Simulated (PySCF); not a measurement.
# Cl₂F−, cut into parts across a bond: interaction energy, part 3 of 4

PySCF 2.14.0. Atoms count from 0, parts from 1. The steps go on from the part before.

## Step 7: Coupled-cluster interaction energy: CCSD(T) and MP2, 2.85 Å

Job settings and geometry (Å):

```
{"job": {"kind": "intercc", "basis": "aug-cc-pVDZ", "basis_mid": "aug-cc-pVTZ", "basis_large": "aug-cc-pVQZ"}, "charge": -1, "multiplicity": 1, "parts": [{"atoms": "0-1", "charge": 0, "multiplicity": 1}, {"atoms": "2-2", "charge": -1, "multiplicity": 1}]}
Cl     0.938351    -0.387657    -0.394851
F      0.083968    -1.140743     1.079309
Cl     2.245646     0.764912    -2.651084
```

Method: CCSD(T)/aug-cc-pVDZ and MP2/aug-cc-pVTZ, aug-cc-pVQZ counterpoise interaction energy, frozen core, gas phase.

What it wrote:

```text
part 1, own basis, geometry of the cluster: E = -558.8715842191 (as before)

part 2, own basis, geometry of the cluster: E = -459.5737370343 (as before)

part 1, own basis, relaxed alone: E = -558.9045097617 (as before)

part 2, own basis, relaxed alone: E = -459.5737370343 (as before)

cluster
final grid: 4336 points
cycle   1  E = -1018.4771264603  dE = -2.428e-02  |g| = 1.024e-01  |ddm| = 5.179e-01
cycle   2  E = -1018.4821301688  dE = -5.004e-03  |g| = 5.977e-02  |ddm| = 2.093e-01
cycle   3  E = -1018.4836192731  dE = -1.489e-03  |g| = 3.363e-02  |ddm| = 1.010e-01
cycle   4  E = -1018.4845771942  dE = -9.579e-04  |g| = 9.552e-03  |ddm| = 1.149e-01
cycle   5  E = -1018.4846702172  dE = -9.302e-05  |g| = 2.395e-03  |ddm| = 4.142e-02
cycle   6  E = -1018.4846739149  dE = -3.698e-06  |g| = 7.322e-04  |ddm| = 6.701e-03
cycle   7  E = -1018.4846742403  dE = -3.254e-07  |g| = 2.542e-04  |ddm| = 1.962e-03
cycle   8  E = -1018.4846742832  dE = -4.290e-08  |g| = 6.627e-05  |ddm| = 7.519e-04
cycle   9  E = -1018.4846742880  dE = -4.797e-09  |g| = 2.612e-05  |ddm| = 2.572e-04
cycle  10  E = -1018.4846742884  dE = -3.677e-10  |g| = 6.224e-06  |ddm| = 6.858e-05
converged SCF energy = -1018.4846742884

part 1 in the basis of the cluster
final grid: 4336 points
cycle   1  E = -558.8716547734  dE = -6.809e-05  |g| = 1.428e-03  |ddm| = 9.530e-02
cycle   2  E = -558.8716555790  dE = -8.056e-07  |g| = 1.894e-04  |ddm| = 1.110e-02
cycle   3  E = -558.8716555953  dE = -1.625e-08  |g| = 3.756e-05  |ddm| = 1.674e-03
cycle   4  E = -558.8716555955  dE = -2.358e-10  |g| = 2.045e-05  |ddm| = 6.694e-05
converged SCF energy = -558.8716555955

part 2 in the basis of the cluster
final grid: 4336 points
cycle   1  E = -459.5735097555  dE = -2.002e-05  |g| = 1.116e-03  |ddm| = 4.262e-02
cycle   2  E = -459.5735102696  dE = -5.140e-07  |g| = 2.611e-04  |ddm| = 5.987e-03
cycle   3  E = -459.5735103130  dE = -4.348e-08  |g| = 1.203e-04  |ddm| = 1.085e-03
cycle   4  E = -459.5735103186  dE = -5.503e-09  |g| = 1.411e-05  |ddm| = 4.681e-04
cycle   5  E = -459.5735103187  dE = -1.949e-10  |g| = 1.116e-06  |ddm| = 9.736e-05
converged SCF energy = -459.5735103187

Interaction energy (kcal/mol)
  counterpoise      -30.759
  uncorrected       -31.161
  dispersion part     0.000
  deformation        11.222
  binding           -19.537

Decomposition of the uncorrected value (kcal/mol)
  electrostatic     -24.930
  Pauli              20.055
  orbital           -19.973
  dispersion          0.000
  correlation        -6.313

Charge of each part in the cluster: -0.135 -0.865
part 1, own basis, geometry of the cluster: E = -558.8825564748 (as before)

part 2, own basis, geometry of the cluster: E = -459.5765936161 (as before)

part 1, own basis, relaxed alone: E = -558.9162976289 (as before)

part 2, own basis, relaxed alone: E = -459.5765936161 (as before)

cluster
final grid: 4336 points
cycle   1  E = -1018.4909820472  dE = -2.452e-02  |g| = 1.051e-01  |ddm| = 4.616e-01
cycle   2  E = -1018.4960536811  dE = -5.072e-03  |g| = 6.046e-02  |ddm| = 2.176e-01
cycle   3  E = -1018.4975623725  dE = -1.509e-03  |g| = 3.427e-02  |ddm| = 1.020e-01
cycle   4  E = -1018.4985135213  dE = -9.511e-04  |g| = 1.034e-02  |ddm| = 1.082e-01
cycle   5  E = -1018.4986275414  dE = -1.140e-04  |g| = 2.537e-03  |ddm| = 4.887e-02
cycle   6  E = -1018.4986317554  dE = -4.214e-06  |g| = 7.660e-04  |ddm| = 7.833e-03
cycle   7  E = -1018.4986321061  dE = -3.507e-07  |g| = 2.583e-04  |ddm| = 2.472e-03
cycle   8  E = -1018.4986321486  dE = -4.250e-08  |g| = 6.882e-05  |ddm| = 8.508e-04
cycle   9  E = -1018.4986321538  dE = -5.115e-09  |g| = 2.623e-05  |ddm| = 2.817e-04
cycle  10  E = -1018.4986321541  dE = -3.795e-10  |g| = 6.994e-06  |ddm| = 8.537e-05
converged SCF energy = -1018.4986321541

part 1 in the basis of the cluster
final grid: 4336 points
cycle   1  E = -558.8825886683  dE = -2.997e-05  |g| = 8.890e-04  |ddm| = 9.042e-02
cycle   2  E = -558.8825889349  dE = -2.666e-07  |g| = 1.004e-04  |ddm| = 9.064e-03
cycle   3  E = -558.8825889392  dE = -4.315e-09  |g| = 1.544e-05  |ddm| = 1.255e-03
cycle   4  E = -558.8825889392  dE = -3.661e-11  |g| = 9.949e-06  |ddm| = 5.061e-05
converged SCF energy = -558.8825889392

part 2 in the basis of the cluster
final grid: 4336 points
cycle   1  E = -459.5763652773  dE = -6.955e-06  |g| = 9.285e-04  |ddm| = 3.716e-02
cycle   2  E = -459.5763657030  dE = -4.257e-07  |g| = 2.711e-04  |ddm| = 5.366e-03
cycle   3  E = -459.5763657487  dE = -4.576e-08  |g| = 1.117e-04  |ddm| = 1.237e-03
cycle   4  E = -459.5763657561  dE = -7.388e-09  |g| = 7.338e-06  |ddm| = 5.841e-04
cycle   5  E = -459.5763657562  dE = -5.298e-11  |g| = 8.674e-07  |ddm| = 9.132e-05
converged SCF energy = -459.5763657562

Interaction energy (kcal/mol)
  counterpoise      -31.366
  uncorrected       -31.585
  dispersion part     0.000
  deformation        12.230
  binding           -19.136

Decomposition of the uncorrected value (kcal/mol)
  electrostatic     -24.846
  Pauli              20.111
  orbital           -20.186
  dispersion          0.000
  correlation        -6.663

Charge of each part in the cluster: -0.135 -0.865
part 1 in the basis of the cluster: E(HF) = -558.833703175  E2 = -0.373316077  E(CCSD corr) = -0.388359566  (T) = -0.013357783
part 2 in the basis of the cluster: E(HF) = -459.563703850  E2 = -0.159843773  E(CCSD corr) = -0.171287501  (T) = -0.004269270
cluster: E(HF) = -1018.437101320  E2 = -0.540497095  E(CCSD corr) = -0.562133507  (T) = -0.020249219

Counterpoise interaction energy (kcal/mol)
  hf_small                 -24.909
  mp2_small                -29.513
  ccsd_small               -26.469
  ccsdt_small              -28.114
  hf_large                 -24.898
  mp2_large                -31.366
  hf_middle                -24.792
  mp2_middle               -30.759
  scs_mp2_large            -29.058
  mp2_limit                -31.732
  ccsdt_less_mp2             1.399
  ccsdt_limit_estimate     -30.333
  bsse_mp2_large             0.218
```

Run time: 47 s. Hardware: 1 thread of Arm Neoverse N1, shared host; peak memory 0.52 GiB.

Contacts at this geometry (a selection, picked against the atoms' radii; other short pairs can be missing):

```tsv
atoms	distance (Å)	kind (by distance and angle)	angle (°)
Cl0···Cl2	2.85	halogen bond	180
```

Differences are taken before rounding.

```tsv
method	interaction energy (kcal/mol)	from CCSD(T), limit estimate (kcal/mol)
HF/aug-cc-pVDZ	-24.91	+5.42
MP2/aug-cc-pVDZ	-29.51	+0.82
CCSD/aug-cc-pVDZ	-26.47	+3.86
CCSD(T)/aug-cc-pVDZ	-28.11	+2.22
HF/aug-cc-pVQZ	-24.90	+5.44
MP2/aug-cc-pVQZ	-31.37	-1.03
SCS-MP2/aug-cc-pVQZ	-29.06	+1.28
MP2, extrapolated	-31.73	-1.40
CCSD(T), limit estimate	-30.33	0
```

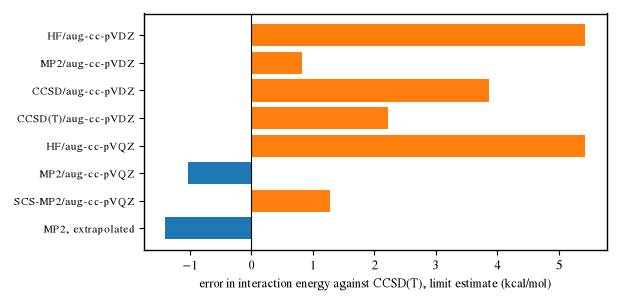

Error of each method against CCSD(T), limit estimate.

These energies keep the parts at their geometry in the cluster; deforming them to it costs 12.23 kcal/mol (MP2).

## Step 8: Coupled-cluster interaction energy: CCSD(T) and MP2, 2.05 Å

Settings changed since step 7:

```diff
@@ -3,2 +3,2 @@
 F      0.083968    -1.140743     1.079309
-Cl     2.245646     0.764912    -2.651084
+Cl     1.879603     0.442193    -2.019338
```

With the program's defaults for keys left out, this is: CCSD(T)/aug-cc-pVDZ and MP2/aug-cc-pVTZ, aug-cc-pVQZ counterpoise interaction energy, frozen core, gas phase.

What it wrote:

```text
part 1, own basis, geometry of the cluster: E = -558.8715842191 (as before)

part 2, own basis, geometry of the cluster: E = -459.5737370343 (as before)

part 1, own basis, relaxed alone: E = -558.9045097617 (as before)

part 2, own basis, relaxed alone: E = -459.5737370343 (as before)

cluster
final grid: 4336 points
cycle   1  E = -1018.4447224923  dE = -1.639e-01  |g| = 2.312e-01  |ddm| = 1.564e+00
cycle   2  E = -1018.4740904044  dE = -2.937e-02  |g| = 1.130e-01  |ddm| = 5.306e-01
cycle   3  E = -1018.4818978297  dE = -7.807e-03  |g| = 8.268e-02  |ddm| = 2.707e-01
cycle   4  E = -1018.4861739965  dE = -4.276e-03  |g| = 1.929e-02  |ddm| = 2.467e-01
cycle   5  E = -1018.4865142658  dE = -3.403e-04  |g| = 6.512e-03  |ddm| = 7.349e-02
cycle   6  E = -1018.4865395067  dE = -2.524e-05  |g| = 1.732e-03  |ddm| = 1.881e-02
cycle   7  E = -1018.4865408715  dE = -1.365e-06  |g| = 3.786e-04  |ddm| = 4.483e-03
cycle   8  E = -1018.4865409513  dE = -7.976e-08  |g| = 1.140e-04  |ddm| = 1.291e-03
cycle   9  E = -1018.4865409622  dE = -1.090e-08  |g| = 4.307e-05  |ddm| = 4.903e-04
cycle  10  E = -1018.4865409633  dE = -1.109e-09  |g| = 1.429e-05  |ddm| = 1.157e-04
cycle  11  E = -1018.4865409634  dE = -1.266e-10  |g| = 3.280e-06  |ddm| = 4.270e-05
converged SCF energy = -1018.4865409634

part 1 in the basis of the cluster
final grid: 4336 points
cycle   1  E = -558.8717820584  dE = -1.894e-04  |g| = 2.436e-03  |ddm| = 1.737e-01
cycle   2  E = -558.8717838064  dE = -1.748e-06  |g| = 2.853e-04  |ddm| = 1.544e-02
cycle   3  E = -558.8717838382  dE = -3.183e-08  |g| = 7.529e-05  |ddm| = 2.129e-03
cycle   4  E = -558.8717838390  dE = -8.055e-10  |g| = 2.842e-05  |ddm| = 1.257e-04
converged SCF energy = -558.8717838390

part 2 in the basis of the cluster
final grid: 4336 points
cycle   1  E = -459.5735165078  dE = -3.855e-05  |g| = 1.375e-03  |ddm| = 9.071e-02
cycle   2  E = -459.5735171203  dE = -6.125e-07  |g| = 2.735e-04  |ddm| = 1.069e-02
cycle   3  E = -459.5735171654  dE = -4.510e-08  |g| = 1.301e-04  |ddm| = 1.696e-03
cycle   4  E = -459.5735171705  dE = -5.108e-09  |g| = 1.901e-05  |ddm| = 4.655e-04
cycle   5  E = -459.5735171709  dE = -3.697e-10  |g| = 2.224e-06  |ddm| = 2.242e-04
converged SCF energy = -459.5735171709

Interaction energy (kcal/mol)
  counterpoise      -36.028
  uncorrected       -37.674
  dispersion part     0.000
  deformation        11.222
  binding           -24.807

Decomposition of the uncorrected value (kcal/mol)
  electrostatic    -114.640
  Pauli             217.682
  orbital          -129.065
  dispersion          0.000
  correlation       -11.651

Charge of each part in the cluster: -0.361 -0.639
part 1, own basis, geometry of the cluster: E = -558.8825564748 (as before)

part 2, own basis, geometry of the cluster: E = -459.5765936161 (as before)

part 1, own basis, relaxed alone: E = -558.9162976289 (as before)

part 2, own basis, relaxed alone: E = -459.5765936161 (as before)

cluster
final grid: 4336 points
cycle   1  E = -1018.4594508919  dE = -1.641e-01  |g| = 2.342e-01  |ddm| = 1.436e+00
cycle   2  E = -1018.4889887294  dE = -2.954e-02  |g| = 1.141e-01  |ddm| = 5.038e-01
cycle   3  E = -1018.4968535609  dE = -7.865e-03  |g| = 8.286e-02  |ddm| = 2.587e-01
cycle   4  E = -1018.5011500980  dE = -4.297e-03  |g| = 2.060e-02  |ddm| = 2.452e-01
cycle   5  E = -1018.5015362423  dE = -3.861e-04  |g| = 6.949e-03  |ddm| = 8.161e-02
cycle   6  E = -1018.5015655460  dE = -2.930e-05  |g| = 1.876e-03  |ddm| = 2.158e-02
cycle   7  E = -1018.5015671214  dE = -1.575e-06  |g| = 4.014e-04  |ddm| = 5.538e-03
cycle   8  E = -1018.5015672011  dE = -7.970e-08  |g| = 1.158e-04  |ddm| = 1.337e-03
cycle   9  E = -1018.5015672118  dE = -1.073e-08  |g| = 4.454e-05  |ddm| = 5.193e-04
cycle  10  E = -1018.5015672130  dE = -1.177e-09  |g| = 1.560e-05  |ddm| = 1.490e-04
cycle  11  E = -1018.5015672132  dE = -1.619e-10  |g| = 3.626e-06  |ddm| = 5.685e-05
converged SCF energy = -1018.5015672132

part 1 in the basis of the cluster
final grid: 4336 points
cycle   1  E = -558.8826288633  dE = -6.477e-05  |g| = 1.392e-03  |ddm| = 1.991e-01
cycle   2  E = -558.8826294041  dE = -5.408e-07  |g| = 1.546e-04  |ddm| = 1.586e-02
cycle   3  E = -558.8826294133  dE = -9.182e-09  |g| = 1.577e-05  |ddm| = 1.961e-03
cycle   4  E = -558.8826294133  dE = -7.481e-11  |g| = 7.016e-06  |ddm| = 9.925e-05
converged SCF energy = -558.8826294133

part 2 in the basis of the cluster
final grid: 4336 points
cycle   1  E = -459.5763587199  dE = -9.925e-06  |g| = 9.921e-04  |ddm| = 1.048e-01
cycle   2  E = -459.5763591676  dE = -4.477e-07  |g| = 2.784e-04  |ddm| = 1.082e-02
cycle   3  E = -459.5763592144  dE = -4.678e-08  |g| = 1.157e-04  |ddm| = 1.571e-03
cycle   4  E = -459.5763592217  dE = -7.299e-09  |g| = 1.025e-05  |ddm| = 7.427e-04
cycle   5  E = -459.5763592218  dE = -1.147e-10  |g| = 9.876e-07  |ddm| = 2.666e-04
converged SCF energy = -459.5763592218

Interaction energy (kcal/mol)
  counterpoise      -39.161
  uncorrected       -40.046
  dispersion part     0.000
  deformation        12.230
  binding           -26.931

Decomposition of the uncorrected value (kcal/mol)
  electrostatic    -114.168
  Pauli             216.775
  orbital          -129.373
  dispersion          0.000
  correlation       -13.280

Charge of each part in the cluster: -0.361 -0.639
part 1 in the basis of the cluster: E(HF) = -558.833854865  E2 = -0.374155279  E(CCSD corr) = -0.389289083  (T) = -0.013478354
part 2 in the basis of the cluster: E(HF) = -459.563769744  E2 = -0.161639819  E(CCSD corr) = -0.173286413  (T) = -0.004561935
cluster: E(HF) = -1018.432189114  E2 = -0.542698682  E(CCSD corr) = -0.559203030  (T) = -0.018915377

Counterpoise interaction energy (kcal/mol)
  hf_small                 -21.690
  mp2_small                -26.022
  ccsd_small               -19.573
  ccsdt_small              -20.122
  hf_large                 -26.718
  mp2_large                -39.161
  hf_middle                -25.878
  mp2_middle               -36.028
  scs_mp2_large            -33.464
  mp2_limit                -40.835
  ccsdt_less_mp2             5.899
  ccsdt_limit_estimate     -34.935
  bsse_mp2_large             0.885
```

Run time: 47 s. Hardware: 1 thread of Arm Neoverse N1, shared host; peak memory 0.52 GiB.

Contacts at this geometry (a selection, picked against the atoms' radii; other short pairs can be missing):

```tsv
atoms	distance (Å)	kind (by distance and angle)	angle (°)
Cl0···Cl2	2.05	bonding distance	–
```

Differences are taken before rounding.

```tsv
method	interaction energy (kcal/mol)	from CCSD(T), limit estimate (kcal/mol)
HF/aug-cc-pVDZ	-21.69	+13.25
MP2/aug-cc-pVDZ	-26.02	+8.91
CCSD/aug-cc-pVDZ	-19.57	+15.36
CCSD(T)/aug-cc-pVDZ	-20.12	+14.81
HF/aug-cc-pVQZ	-26.72	+8.22
MP2/aug-cc-pVQZ	-39.16	-4.23
SCS-MP2/aug-cc-pVQZ	-33.46	+1.47
MP2, extrapolated	-40.83	-5.90
CCSD(T), limit estimate	-34.94	0
```

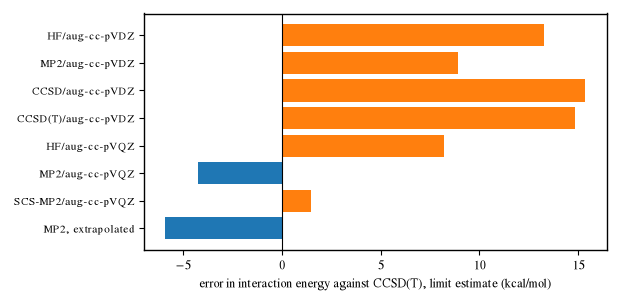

Error of each method against CCSD(T), limit estimate.

These energies keep the parts at their geometry in the cluster; deforming them to it costs 12.23 kcal/mol (MP2).

At this geometry Cl0 and Cl2 of different parts are bonded (2.05 Å), so this energy is that of a chemical bond rather than of a weak contact.

## Step 9: Coupled-cluster interaction energy: CCSD(T) and MP2, 3.42 Å

Settings changed since step 8:

```diff
@@ -3,2 +3,2 @@
 F      0.083968    -1.140743     1.079309
-Cl     1.879603     0.442193    -2.019338
+Cl     2.507105     0.995426    -3.102330
```

Level: CCSD(T)/aug-cc-pVDZ and MP2/aug-cc-pVTZ, aug-cc-pVQZ counterpoise interaction energy, frozen core, gas phase.

What it wrote:

```text
part 1, own basis, geometry of the cluster: E = -558.8715842191 (as before)

part 2, own basis, geometry of the cluster: E = -459.5737370343 (as before)

part 1, own basis, relaxed alone: E = -558.9045097617 (as before)

part 2, own basis, relaxed alone: E = -459.5737370343 (as before)

cluster
final grid: 4336 points
cycle   1  E = -1018.4677053149  dE = -8.273e-03  |g| = 6.893e-02  |ddm| = 2.871e-01
cycle   2  E = -1018.4692982287  dE = -1.593e-03  |g| = 4.466e-02  |ddm| = 1.344e-01
cycle   3  E = -1018.4698825130  dE = -5.843e-04  |g| = 1.781e-02  |ddm| = 5.951e-02
cycle   4  E = -1018.4701652271  dE = -2.827e-04  |g| = 6.223e-03  |ddm| = 5.756e-02
cycle   5  E = -1018.4702073161  dE = -4.209e-05  |g| = 1.334e-03  |ddm| = 2.811e-02
cycle   6  E = -1018.4702086523  dE = -1.336e-06  |g| = 3.081e-04  |ddm| = 4.361e-03
cycle   7  E = -1018.4702087322  dE = -7.994e-08  |g| = 1.116e-04  |ddm| = 9.550e-04
cycle   8  E = -1018.4702087431  dE = -1.083e-08  |g| = 3.245e-05  |ddm| = 3.781e-04
cycle   9  E = -1018.4702087443  dE = -1.247e-09  |g| = 9.905e-06  |ddm| = 1.294e-04
cycle  10  E = -1018.4702087444  dE = -1.164e-10  |g| = 2.567e-06  |ddm| = 4.034e-05
converged SCF energy = -1018.4702087444

part 1 in the basis of the cluster
final grid: 4336 points
cycle   1  E = -558.8716396476  dE = -5.474e-05  |g| = 1.280e-03  |ddm| = 7.576e-02
cycle   2  E = -558.8716402649  dE = -6.173e-07  |g| = 1.594e-04  |ddm| = 8.408e-03
cycle   3  E = -558.8716402760  dE = -1.117e-08  |g| = 2.727e-05  |ddm| = 1.223e-03
cycle   4  E = -558.8716402761  dE = -1.180e-10  |g| = 1.537e-05  |ddm| = 5.168e-05
converged SCF energy = -558.8716402761

part 2 in the basis of the cluster
final grid: 4336 points
cycle   1  E = -459.5735177474  dE = -1.328e-05  |g| = 1.001e-03  |ddm| = 2.259e-02
cycle   2  E = -459.5735181918  dE = -4.444e-07  |g| = 2.481e-04  |ddm| = 4.339e-03
cycle   3  E = -459.5735182316  dE = -3.985e-08  |g| = 1.124e-04  |ddm| = 8.862e-04
cycle   4  E = -459.5735182369  dE = -5.214e-09  |g| = 1.102e-05  |ddm| = 4.572e-04
cycle   5  E = -459.5735182370  dE = -1.145e-10  |g| = 1.017e-06  |ddm| = 7.047e-05
converged SCF energy = -459.5735182370

Interaction energy (kcal/mol)
  counterpoise      -17.394
  uncorrected       -17.564
  dispersion part     0.000
  deformation        11.222
  binding            -6.172

Decomposition of the uncorrected value (kcal/mol)
  electrostatic     -12.843
  Pauli               3.842
  orbital            -6.762
  dispersion          0.000
  correlation        -1.802

Charge of each part in the cluster: -0.053 -0.947
part 1, own basis, geometry of the cluster: E = -558.8825564748 (as before)

part 2, own basis, geometry of the cluster: E = -459.5765936161 (as before)

part 1, own basis, relaxed alone: E = -558.9162976289 (as before)

part 2, own basis, relaxed alone: E = -459.5765936161 (as before)

cluster
final grid: 4336 points
cycle   1  E = -1018.4815138580  dE = -8.277e-03  |g| = 7.084e-02  |ddm| = 2.512e-01
cycle   2  E = -1018.4831250456  dE = -1.611e-03  |g| = 4.503e-02  |ddm| = 1.395e-01
cycle   3  E = -1018.4837129203  dE = -5.879e-04  |g| = 1.824e-02  |ddm| = 6.205e-02
cycle   4  E = -1018.4839895324  dE = -2.766e-04  |g| = 6.657e-03  |ddm| = 5.322e-02
cycle   5  E = -1018.4840401663  dE = -5.063e-05  |g| = 1.445e-03  |ddm| = 3.184e-02
cycle   6  E = -1018.4840416931  dE = -1.527e-06  |g| = 3.349e-04  |ddm| = 5.144e-03
cycle   7  E = -1018.4840417830  dE = -8.990e-08  |g| = 1.188e-04  |ddm| = 1.108e-03
cycle   8  E = -1018.4840417943  dE = -1.125e-08  |g| = 3.829e-05  |ddm| = 3.825e-04
cycle   9  E = -1018.4840417958  dE = -1.539e-09  |g| = 1.193e-05  |ddm| = 1.457e-04
cycle  10  E = -1018.4840417960  dE = -1.755e-10  |g| = 3.502e-06  |ddm| = 5.565e-05
converged SCF energy = -1018.4840417960

part 1 in the basis of the cluster
final grid: 4336 points
cycle   1  E = -558.8825724599  dE = -1.530e-05  |g| = 6.197e-04  |ddm| = 7.140e-02
cycle   2  E = -558.8825726134  dE = -1.535e-07  |g| = 7.489e-05  |ddm| = 7.289e-03
cycle   3  E = -558.8825726160  dE = -2.588e-09  |g| = 1.228e-05  |ddm| = 9.873e-04
cycle   4  E = -558.8825726160  dE = -2.137e-11  |g| = 7.488e-06  |ddm| = 3.162e-05
converged SCF energy = -558.8825726160

part 2 in the basis of the cluster
final grid: 4336 points
cycle   1  E = -459.5763768223  dE = -5.539e-06  |g| = 8.788e-04  |ddm| = 1.485e-02
cycle   2  E = -459.5763772181  dE = -3.958e-07  |g| = 2.590e-04  |ddm| = 3.813e-03
cycle   3  E = -459.5763772610  dE = -4.284e-08  |g| = 1.073e-04  |ddm| = 1.137e-03
cycle   4  E = -459.5763772679  dE = -6.968e-09  |g| = 6.473e-06  |ddm| = 5.590e-04
cycle   5  E = -459.5763772680  dE = -3.769e-11  |g| = 9.989e-07  |ddm| = 4.725e-05
converged SCF energy = -459.5763772680

Interaction energy (kcal/mol)
  counterpoise      -17.582
  uncorrected       -17.652
  dispersion part     0.000
  deformation        12.230
  binding            -5.352

Decomposition of the uncorrected value (kcal/mol)
  electrostatic     -12.874
  Pauli               3.896
  orbital            -6.781
  dispersion          0.000
  correlation        -1.893

Charge of each part in the cluster: -0.053 -0.947
part 1 in the basis of the cluster: E(HF) = -558.833580998  E2 = -0.373143985  E(CCSD corr) = -0.388179190  (T) = -0.013330529
part 2 in the basis of the cluster: E(HF) = -459.563675814  E2 = -0.159376934  E(CCSD corr) = -0.170788725  (T) = -0.004183207
cluster: E(HF) = -1018.422655649  E2 = -0.534552053  E(CCSD corr) = -0.559242937  (T) = -0.018745217

Counterpoise interaction energy (kcal/mol)
  hf_small                 -15.938
  mp2_small                -17.213
  ccsd_small               -16.111
  ccsdt_small              -16.883
  hf_large                 -15.745
  mp2_large                -17.582
  hf_middle                -15.719
  mp2_middle               -17.393
  scs_mp2_large            -16.578
  mp2_limit                -17.701
  ccsdt_less_mp2             0.329
  ccsdt_limit_estimate     -17.372
  bsse_mp2_large             0.070
```

Wall time 47 s (1 thread of Arm Neoverse N1, shared host); peak memory 0.52 GiB.

Contacts at this geometry (a selection, picked against the atoms' radii; other short pairs can be missing):

```tsv
atoms	distance (Å)	kind (by distance and angle)	angle (°)
Cl0···Cl2	3.42	inside the van der Waals sum	–
```

Differences are taken before rounding.

```tsv
method	interaction energy (kcal/mol)	from CCSD(T), limit estimate (kcal/mol)
HF/aug-cc-pVDZ	-15.94	+1.43
MP2/aug-cc-pVDZ	-17.21	+0.16
CCSD/aug-cc-pVDZ	-16.11	+1.26
CCSD(T)/aug-cc-pVDZ	-16.88	+0.49
HF/aug-cc-pVQZ	-15.75	+1.63
MP2/aug-cc-pVQZ	-17.58	-0.21
SCS-MP2/aug-cc-pVQZ	-16.58	+0.79
MP2, extrapolated	-17.70	-0.33
CCSD(T), limit estimate	-17.37	0
```

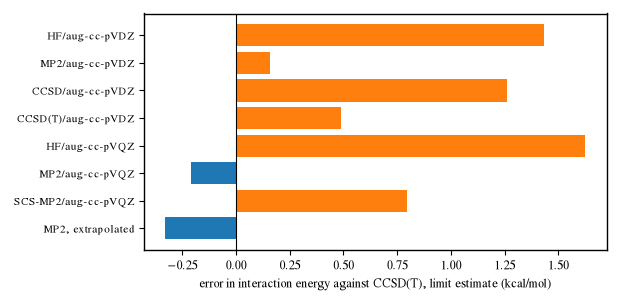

Deviations from CCSD(T), limit estimate, method by method.

These energies keep the parts at their geometry in the cluster; deforming them to it costs 12.23 kcal/mol (MP2).

[end of part 3 of 4]
